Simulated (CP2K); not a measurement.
**C2H5ClO2Si (SMILES O=COC[SiH2]Cl) at AM1**

Aim: the energy change on altering one bond length of C2H5ClO2Si at AM1, from 2 runs. 

Program for the calculation: CP2K 2026.2.

1 further run of the same task is left out (it didn't finish).

## 1. The molecule

The species is C2H5ClO2Si (11 atoms), meant as a singlet with charge 0. As SMILES, `O=COC[SiH2]Cl`. Geometry: a rough force-field guess. This is one conformer, not always the lowest.

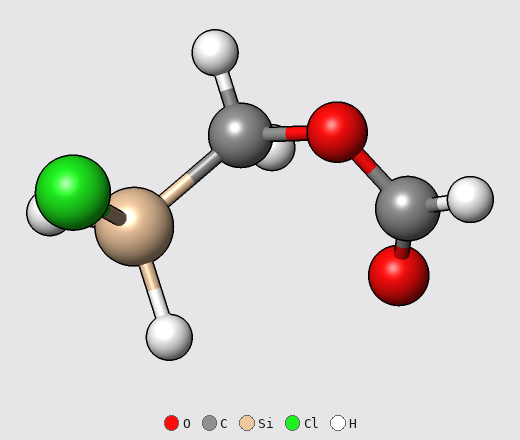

The structure, seen from a chosen angle (oxygen red, carbon grey, silicon light orange, chlorine green, hydrogen white).

## 2. Energy and gradient at AM1

run.inp reads:

```
&GLOBAL
  PROJECT run
  RUN_TYPE ENERGY_FORCE
  PRINT_LEVEL MEDIUM
&END GLOBAL
&FORCE_EVAL
  METHOD QUICKSTEP
  &DFT
    CHARGE 0
    MULTIPLICITY 1
    &QS
      METHOD AM1
      EPS_DEFAULT 1.0E-10
      &SE
        &COULOMB
          CUTOFF [angstrom] 50
          RC_RANGE [angstrom] 0
        &END COULOMB
        &EXCHANGE
          CUTOFF [angstrom] 50
          RC_RANGE [angstrom] 0
        &END EXCHANGE
      &END SE
    &END QS
    &POISSON
      PERIODIC NONE
      POISSON_SOLVER ANALYTIC
    &END POISSON
    &SCF
      SCF_GUESS ATOMIC
      EPS_SCF 1.0E-06
      MAX_SCF 40
      &OT ON
        MINIMIZER DIIS
        PRECONDITIONER FULL_SINGLE_INVERSE
      &END OT
      &OUTER_SCF
        EPS_SCF 1.0E-06
        MAX_SCF 10
      &END OUTER_SCF
    &END SCF
    &PRINT
      &MOMENTS
        PERIODIC F
        REFERENCE COM
        MAX_MOMENT 1
      &END MOMENTS
      &MO_CUBES
        NLUMO 1
        NHOMO -1
        WRITE_CUBE F
      &END MO_CUBES
      &HIRSHFELD OFF
      &END HIRSHFELD
    &END PRINT
  &END DFT
  &SUBSYS
    &CELL
      ABC [angstrom] 20.8 19.3 19.3
      PERIODIC NONE
    &END CELL
    &COORD
      O     -1.710200     1.310200    -0.432700
      C     -1.571600     1.028400     0.715100
      O     -0.853700    -0.017800     1.125900
      C     -0.148600    -0.812000     0.086800
      Si     1.363200    -0.228000    -0.718900
      Cl     2.817500    -0.039900     0.735200
      H     -1.952500     1.561300     1.594300
      H     -0.938600    -1.001700    -0.688500
      H     -0.014500    -1.778900     0.593100
      H      1.225900     1.119600    -1.305400
      H      1.848500    -1.198100    -1.684200
    &END COORD
    &TOPOLOGY
      &CENTER_COORDINATES
      &END CENTER_COORDINATES
    &END TOPOLOGY
  &END SUBSYS
  &PRINT
    &FORCES ON
    &END FORCES
  &END PRINT
&END FORCE_EVAL
```

Run with:

```bash
$ OMP_NUM_THREADS=1 cp2k.psmp -i run.inp -o run.out
```

What it wrote, cut to the lines that bear on the results:

```text
CP2K| version string:                                       CP2K version 2026.2
[...]
 GLOBAL| Method name                                                        CP2K
[...]
 GLOBAL| Run type                                                   ENERGY_FORCE
[...]
                             - Atoms:                                         11
[...]
                             - Spherical basis functions:                     29
[...]
 Number of electrons:                                                         36
[...]
     1 OT DIIS     0.80E-01    0.0     0.30269534       -45.2285737809 -4.52E+01
[...]
    15 OT DIIS     0.80E-01    0.0     0.00000091       -52.3526978477 -4.21E-10
  *** SCF run converged in    15 steps ***
  Core-core repulsion energy [eV]:                           2932.53824702990960
  Core Hamiltonian energy [eV]:                             -2311.01355582807400
  Two-electron integral energy [eV]:                        -4092.22809652415390
  Electronic energy [eV]:                                   -4357.12760409015027
  Total energy [eV]:                                        -1424.58935706024158
  Atomic reference energy [eV]:                              1419.25350540097725
  Heat of formation [kcal/mol]:                              -123.04767216142415
[...]
 SE_DIPOLE| Moment [Debye]          0.96497913       0.97482353       0.29668675
 SE_DIPOLE| Derivative [a.u.]       0.00000000       0.00000000       0.00000000
 *** WARNING in qs_scf_post_se.F:140 :: Printing of MO cube files not ***
 *** implemented for Semi-Empirical method.                           ***
 ENERGY| Total FORCE_EVAL ( QS ) energy [hartree]            -52.352697847769278
 FORCES| Atomic forces [hartree/bohr]
 FORCES|   Atom     x               y               z               |f|
 FORCES|      1 -8.83900763E-03  1.74768363E-02 -9.29530806E-02   9.49939106E-02
 FORCES|      2 -2.96911091E-03  5.77630761E-03  7.59193007E-02   7.61965982E-02
 FORCES|      3  4.79219851E-02 -4.33815623E-02 -1.88979939E-02   6.73469433E-02
 FORCES|      4 -3.94958637E-02  1.61812849E-02  1.19229044E-02   4.43160567E-02
 FORCES|      5  3.56095877E-03  1.65964836E-02  6.84612495E-03   1.83028174E-02
 FORCES|      6  7.00989743E-03  2.40850790E-04  4.68542475E-03   8.43503860E-03
 FORCES|      7 -7.43992311E-03  6.01850919E-03  1.12308243E-02   1.47548746E-02
 FORCES|      8 -6.38311521E-04 -4.50882420E-04 -5.92126138E-03   5.97261023E-03
 FORCES|      9  5.40364892E-03 -1.07099479E-02  1.08839622E-02   1.61976245E-02
 FORCES|     10 -1.32308007E-03 -6.05556250E-03 -8.91869667E-04   6.26225276E-03
 FORCES|     11 -3.19119324E-03 -1.69231736E-03 -2.82433579E-03   4.58525081E-03
 FORCES| Sum     1.31838984E-15  9.71445147E-16 -8.32667268E-16
 FORCES| Total atomic force                                       1.83716962E-15
[...]
```

Wall time 1.1 s (1 thread of Arm Neoverse N1, shared host); peak memory 0.14 GiB.

## 3. The distorted shape

mol.inp reads:

```
&GLOBAL
 PROJECT mol
 RUN_TYPE ENERGY_FORCE
 PRINT_LEVEL MEDIUM
&END

&FORCE_EVAL
 METHOD QUICKSTEP
 &DFT
  CHARGE 0
  MULTIPLICITY 1
  &QS
   METHOD AM1
   EPS_DEFAULT 1.0E-10
   &SE
    &COULOMB
     CUTOFF [angstrom] 50
     RC_RANGE [angstrom] 0
    &END
    &EXCHANGE
     CUTOFF [angstrom] 50
     RC_RANGE [angstrom] 0
    &END
   &END
  &END
  &POISSON
   PERIODIC NONE
   POISSON_SOLVER ANALYTIC
  &END
  &SCF
   SCF_GUESS ATOMIC
   EPS_SCF 1.0E-06
   MAX_SCF 40
   &OT ON
    MINIMIZER DIIS
    PRECONDITIONER FULL_SINGLE_INVERSE
   &END
   &OUTER_SCF
    EPS_SCF 1.0E-06
    MAX_SCF 10
   &END
  &END
  &PRINT
   &MOMENTS
    PERIODIC F
    REFERENCE COM
    MAX_MOMENT 1
   &END
   &MO_CUBES
    NLUMO 1
    NHOMO -1
    WRITE_CUBE F
   &END
   &HIRSHFELD OFF
   &END
  &END
 &END
 &SUBSYS
  &CELL
   ABC [angstrom] 20.8 19.3 19.3
   PERIODIC NONE
  &END
  &COORD
   O     -1.696341     1.282023    -0.317932
   C     -1.571600     1.028400     0.715100
   O     -0.853700    -0.017800     1.125900
   C     -0.148600    -0.812000     0.086800
   Si     1.363200    -0.228000    -0.718900
   Cl     2.817500    -0.039900     0.735200
   H     -1.952500     1.561300     1.594300
   H     -0.938600    -1.001700    -0.688500
   H     -0.014500    -1.778900     0.593100
   H      1.225900     1.119600    -1.305400
   H      1.848500    -1.198100    -1.684200
  &END
  &TOPOLOGY
   &CENTER_COORDINATES
   &END
  &END
 &END
 &PRINT
  &FORCES ON
  &END
 &END
&END
```

Run with:

```bash
$ OMP_NUM_THREADS=1 cp2k.psmp mol.inp > mol.out
```

What it wrote, cut to the lines that bear on the results:

```text
CP2K| version string:                                       CP2K version 2026.2
[...]
 GLOBAL| Method name                                                        CP2K
[...]
 GLOBAL| Run type                                                   ENERGY_FORCE
[...]
                             - Atoms:                                         11
[...]
                             - Spherical basis functions:                     29
[...]
 Number of electrons:                                                         36
[...]
     1 OT DIIS     0.80E-01    0.0     0.30570259       -45.0188906542 -4.50E+01
[...]
    15 OT DIIS     0.80E-01    0.0     0.00000095       -52.2906354753 -2.76E-10
  *** SCF run converged in    15 steps ***
  Core-core repulsion energy [eV]:                           2965.79562910718050
  Core Hamiltonian energy [eV]:                             -2313.37682286732706
  Two-electron integral energy [eV]:                        -4150.63872052484112
  Electronic energy [eV]:                                   -4388.69618312974762
  Total energy [eV]:                                        -1422.90055402256735
  Atomic reference energy [eV]:                              1419.25350540097725
  Heat of formation [kcal/mol]:                               -84.10294584689929
[...]
 SE_DIPOLE| Moment [Debye]          1.22172726       0.61202430       0.86861244
 SE_DIPOLE| Derivative [a.u.]       0.00000000       0.00000000       0.00000000
 *** WARNING in qs_scf_post_se.F:140 :: Printing of MO cube files not ***
 *** implemented for Semi-Empirical method.                           ***
 ENERGY| Total FORCE_EVAL ( QS ) energy [hartree]            -52.290635475422178
[...]
```

Run time: 1.1 s. Hardware: 1 thread of Arm Neoverse N1, shared host; peak memory 0.14 GiB.

## 4. What came out

Level: AM1.

| quantity | value |
| --- | --- |
| first shape: total energy | -52.35270 Eh |
| first shape: dipole moment | 1.40 D |
| first shape: heat of formation at this unrelaxed shape | -123.0 kcal/mol |
| first shape: largest force on an atom | 4.885 eV/Å |
| distorted shape: total energy | -52.29064 Eh |
| distorted shape: dipole moment | 1.62 D |
| distorted shape: heat of formation at this unrelaxed shape | -84.1 kcal/mol |
| distorted shape: largest force on an atom | 24.987 eV/Å |
| energy change with the O1–C2 bond shortened from 1.190 to 1.071 Å | 1.689 eV |

In words: With the O1–C2 bond shortened from 1.190 to 1.071 Å the energy rises by 1.69 eV (39 kcal/mol). The first shape isn't relaxed at this level, so the change isn't measured from a minimum. The largest force (first shape) is 4.88 eV/Å: the shape isn't a stationary point for this species at this level.
